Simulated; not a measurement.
# How the atoms sit in Ga₄Sb₃As

Ga₄Sb₃As in the cubic space group P4̄3m; a = 5.941 Å. Cell and atoms were relaxed with LDA.

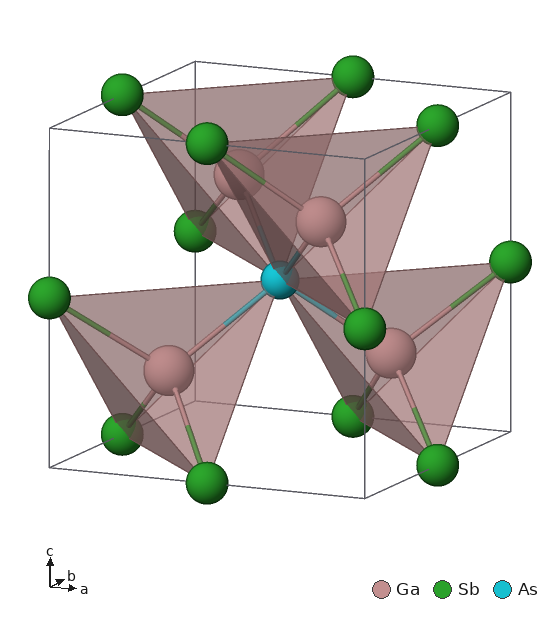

The Ga atoms sit inside the shaded polyhedra. The frame is the conventional cell.

Each Ga has three Sb and one As neighbours, one at 2.48 Å and three at 2.60 Å, at the corners of a tetrahedron. Each Sb is bound to four Ga. Each As is bound to four Ga. The bonds link all atoms into one three-dimensional net.

The conventional cell holds 1 formula unit in 209.7 Å³, which makes a density of 5.69 g/cm³. This arrangement was built for the calculation; it isn't taken from a measured crystal.

Run time: 27 s on 4 threads of Arm Neoverse V1, shared host (cell relaxation, LDA, Ga4Sb3As, 8 atoms, k-mesh 6×6×6, cutoff 420 eV).
